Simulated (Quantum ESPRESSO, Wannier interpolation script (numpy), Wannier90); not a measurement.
# 1T VSSe monolayer: intrinsic Hall effects, part 2 of 3

Wanted: a Wannier model of 1T VSSe monolayer with spin–orbit coupling, checked against the run, and its Hall response.

Quantum ESPRESSO and Wannier90; PBE, plane waves, spinors with spin–orbit coupling; Wannier interpolation.

So far. Step 3 (Relaxation): Over 3 geometries the lattice constant goes from 3.269 to 3.268 Å and the thickness between the outer atoms from 3.04 to 3.04 Å; the total force ends at 0.01 eV/Å. Step 4 (The state with spin–orbit coupling): The largest moment ends at 0.68 μB, far under the largest typed one.

## 8. Wannier90

Level of this step: PBE plane-wave DFT on spinors with spin-orbit coupling, PseudoDojo norm-conserving fully relativistic potentials; Wannier functions (Wannier90).

The subspace is chosen for smoothness across the zone with the frozen states kept; with no localisation steps the functions are the projections of the trial orbitals on that subspace.

w.win

```
num_wann = 28
num_bands = 94
exclude_bands = 1-18
dis_win_max = 22.7
dis_froz_max = 3.59
dis_num_iter = 100
dis_conv_tol = 1e-7
dis_mix_ratio = 0.8
num_iter = 0
conv_tol = 1e-6
conv_window = 4
num_print_cycles = 50
guiding_centres = true
spinors = true
spn_formatted = true
write_u_matrices = true
begin projections
f=0.000000,0.000000,0.505118:s;d
f=0.333333,0.666667,0.592089:s;p
f=0.666667,0.333333,0.402793:s;p
end projections
begin unit_cell_cart
ang
 3.26799452 0.00000000 0.00000000
 -1.63399726 2.83016627 0.00000000
 0.00000000 0.00000000 16.06000000
end unit_cell_cart
begin atoms_frac
V 0.00000000 0.00000000 0.50511847
S 0.33333333 0.66666667 0.59208867
Se 0.66666667 0.33333333 0.40279286
end atoms_frac
mp_grid = 5 5 1
begin kpoints
 0.0000000000 0.0000000000 0.0000000000
 0.0000000000 0.2000000000 0.0000000000
 0.0000000000 0.4000000000 0.0000000000
 ... (the rest of the uniform mesh)
end kpoints
```

Started as:

```bash
OMP_NUM_THREADS=1 mpirun -n 4 wannier90.x w > wannier90.out
```

What it wrote:

```text
[excerpt: banners, tables of k-points and intermediate centres left out]
                                    SYSTEM
                                    ------
                              Lattice Vectors (Ang)
                    a_1     3.267995   0.000000   0.000000
                    a_2    -1.633997   2.830166   0.000000
                    a_3     0.000000   0.000000  16.060000
                   Unit Cell Volume:     148.53842  (Ang^3)
                        Reciprocal-Space Vectors (Ang^-1)
                    b_1     1.922643   1.110038  -0.000000
                    b_2     0.000000   2.220076   0.000000
                    b_3     0.000000  -0.000000   0.391232
 *----------------------------------------------------------------------------*
 |   Site       Fractional Coordinate          Cartesian Coordinate (Ang)     |
 +----------------------------------------------------------------------------+
 | v    1   0.00000   0.00000   0.50512   |    0.00000   0.00000   8.11220    |
 | s    1   0.33333   0.66667   0.59209   |   -0.00000   1.88678   9.50894    |
 | se   1   0.66667   0.33333   0.40279   |    1.63400   0.94339   6.46885    |
 *----------------------------------------------------------------------------*
                                ------------
[... cut ...]
  WF centre and spread   10  ( -0.000000, -0.012308,  8.120487 )     0.94073948
  WF centre and spread   11  (  0.000000,  0.012617,  8.119085 )     0.90848412
  WF centre and spread   12  (  0.000000,  0.012326,  8.120487 )     0.94073983
  WF centre and spread   13  ( -0.000016,  1.886787,  9.467639 )     1.22163164
  WF centre and spread   14  ( -0.000016,  1.886787,  9.468203 )     1.20460072
  WF centre and spread   15  ( -0.000000,  1.886778,  9.453981 )     1.81342312
  WF centre and spread   16  ( -0.000000,  1.886778,  9.455023 )     1.71366428
  WF centre and spread   17  (  0.000016,  1.918638,  9.423199 )     1.69098309
  WF centre and spread   18  (  0.000016,  1.919224,  9.417290 )     1.66410220
  WF centre and spread   19  ( -0.000000,  1.853438,  9.423199 )     1.69102260
  WF centre and spread   20  ( -0.000000,  1.852898,  9.417290 )     1.66413938
  WF centre and spread   21  (  1.634012,  0.943380,  6.476218 )     1.04590129
  WF centre and spread   22  (  1.634012,  0.943380,  6.474974 )     1.03730768
  WF centre and spread   23  (  1.633997,  0.943389,  6.508510 )     1.92796137
  WF centre and spread   24  (  1.633997,  0.943389,  6.529934 )     1.78812921
  WF centre and spread   25  (  1.633984,  1.033770,  6.451695 )     1.56227136
  WF centre and spread   26  (  1.633985,  1.046607,  6.459938 )     1.51524459
  WF centre and spread   27  (  1.633998,  0.849992,  6.451698 )     1.56241711
  WF centre and spread   28  (  1.633998,  0.836995,  6.459939 )     1.51538543
  Sum of centres and spreads ( 13.071957, 22.632446,222.480340 )    38.39340139
         Spreads (Ang^2)       Omega I      =    26.762820388
        ================       Omega D      =     0.040025148
                               Omega OD     =    11.590555870
    Final Spread (Ang^2)       Omega Total  =    38.393401406
 Writing checkpoint file w.chk... done
 *---------------------------------------------------------------------------*
 |                               PLOTTING                                    |
 *---------------------------------------------------------------------------*
 *===========================================================================*
 *===========================================================================*
 All done: wannier90 exiting
```

Wannier90's subspace iteration was stopped at its cap, which is common practice; the check of the interpolation is the first test of the model.

Read from the output:

```yaml
gauge_invariant_spread: 26.76 Å²
diagonal_spread: 0.04003 Å²
off_diagonal_spread: 11.59 Å²
total_spread: 38.39 Å²
```

## 9. Check of the interpolation

Before any sum the model is held against the path.

w.win

```
(the same file with)
geninterp = true
```

Started as:

```bash
OMP_NUM_THREADS=1 postw90.x w > geninterp.out
```

What it wrote:

```text
[excerpt: banners, tables of k-points and intermediate centres left out]
                                    SYSTEM
                                    ------
                              Lattice Vectors (Ang)
                    a_1     3.267995   0.000000   0.000000
                    a_2    -1.633997   2.830166   0.000000
                    a_3     0.000000   0.000000  16.060000
                   Unit Cell Volume:     148.53842  (Ang^3)
                        Reciprocal-Space Vectors (Ang^-1)
                    b_1     1.922643   1.110038  -0.000000
                    b_2     0.000000   2.220076   0.000000
                    b_3     0.000000  -0.000000   0.391232
 *----------------------------------------------------------------------------*
 |   Site       Fractional Coordinate          Cartesian Coordinate (Ang)     |
 +----------------------------------------------------------------------------+
 | v    1   0.00000   0.00000   0.50512   |    0.00000   0.00000   8.11220    |
 | s    1   0.33333   0.66667   0.59209   |   -0.00000   1.88678   9.50894    |
 | se   1   0.66667   0.33333   0.40279   |    1.63400   0.94339   6.46885    |
 *----------------------------------------------------------------------------*
 *-------------------------------- POSTW90 -----------------------------------*
 |  Number of Wannier Functions               :                28             |
 |  Number of electrons per state             :                 1             |
 |  Scissor shift applied to conduction bands :             0.000             |
 |  Number of valence bands                   :       not defined             |
 |  Fermi energy (eV)                         :             0.000             |
 |  Output verbosity (1=low, 5=high)          :                 1             |
[... cut ...]
 *----------------------------------------------------------------------------*
 *----------------------------------------------------------------------------*
 *------------------------Generic Band Interpolation--------------------------*
 |  Compute Properties at given k-points      :                 T             |
 |  Calculate band gradients                  :                 F             |
 |  Write data into a single file             :                 T             |
 *----------------------------------------------------------------------------*
 *---------------------------------- K-MESH ----------------------------------*
 +----------------------------------------------------------------------------+
 |                    Distance to Nearest-Neighbour Shells                    |
 |                    ------------------------------------                    |
 |          Shell             Distance (Ang^-1)          Multiplicity         |
 |          -----             -----------------          ------------         |
 +----------------------------------------------------------------------------+
 | The b-vectors are chosen automatically                                     |
 | The following shells are used:                       1,  2                 |
 +----------------------------------------------------------------------------+
 |                        Shell   # Nearest-Neighbours                        |
 |                        -----   --------------------                        |
 |                          1               2                                 |
 |                          2               6                                 |
 +----------------------------------------------------------------------------+
 | Completeness relation is fully satisfied [Eq. (B1), PRB 56, 12847 (1997)]  |
 +----------------------------------------------------------------------------+
 |                  b_k Vectors (Ang^-1) and Weights (Ang^2)                  |
 |                  ----------------------------------------                  |
 |            No.         b_k(x)      b_k(y)      b_k(z)        w_b           |
 |            ---        --------------------------------     --------        |
 +----------------------------------------------------------------------------+
 |                           b_k Directions (Ang^-1)                          |
 |                           -----------------------                          |
 |            No.           x           y           z                         |
 |            ---        --------------------------------                     |
 +----------------------------------------------------------------------------+
 Reading restart information from file w.chk :
 written on   at 01:22:59 ... done
 *---------------------------------------------------------------------------*
 |                      Generic Band Interpolation routines                  |
 *---------------------------------------------------------------------------*
 |                                All done.                                  |
 *---------------------------------------------------------------------------*
 *===========================================================================*
 *===========================================================================*
 All done: postw90 exiting
```

Wannier model against the run's bands. The electronic bands at the labelled points (eV, zero at the Fermi level; # counts the bands kept):

```csv
point,#10,#11,#12,#13,#14,#15,#16,#17
Γ,-0.47,-0.09,0.37,0.38,0.60,0.65,0.68,0.84
M,-2.35,-1.03,-0.99,-0.95,-0.28,0.50,0.94,1.37
K,-2.81,-2.73,-2.71,0.42,0.54,0.60,1.30,1.33
Γ,-0.47,-0.09,0.37,0.38,0.60,0.65,0.68,0.84
```

The same for DFT:

```csv
point,#10,#11,#12,#13,#14,#15,#16,#17
Γ,-0.47,-0.09,0.37,0.38,0.60,0.65,0.68,0.84
M,-2.36,-1.05,-1.03,-0.96,-0.29,0.51,0.97,1.39
K,-2.82,-2.71,-2.70,0.43,0.54,0.58,1.30,1.31
Γ,-0.47,-0.09,0.37,0.38,0.60,0.65,0.68,0.84
```

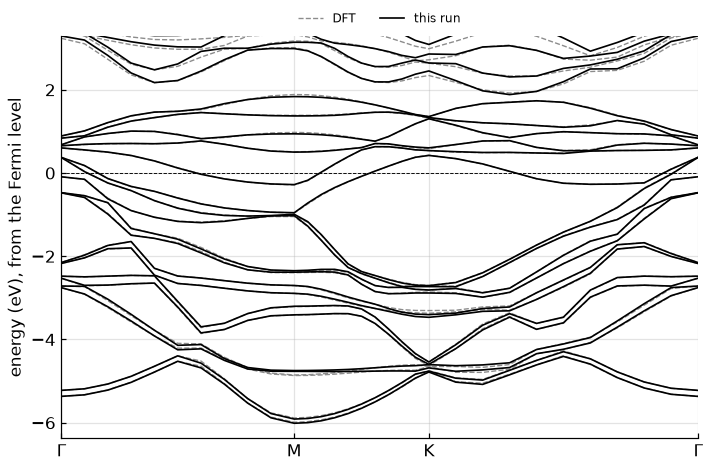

Electronic bands along the path; dashed: DFT.

Read from the output:

* miss along the path near the Fermi energy, r.m.s.: 0.0088 eV
* miss along the path near the Fermi energy, largest: 0.0357 eV

(Continued in part 3 of 3.)

[Logs and program files are shortened in this print: banners, set-up blocks, solver, clock and traceback lines can be left out without a mark of their own.]

[Logs are printed without paths, hosts, clocks, repeated set-up lines and the standing remarks that a program may print on its own settings, such as how far it seeks lower states.]

[Hosts, paths, dates, database ids (printed as entryN), source tags and the programs' standing remarks are cut or masked in the printed files.]

[Where a cell is said to come from a database of computed structures, the database is the Materials Project.]

[Lattice constants of own cells that a recipe calls measured were typed without a cited source.]

[This study's Quantum ESPRESSO runs used version 7.5.]
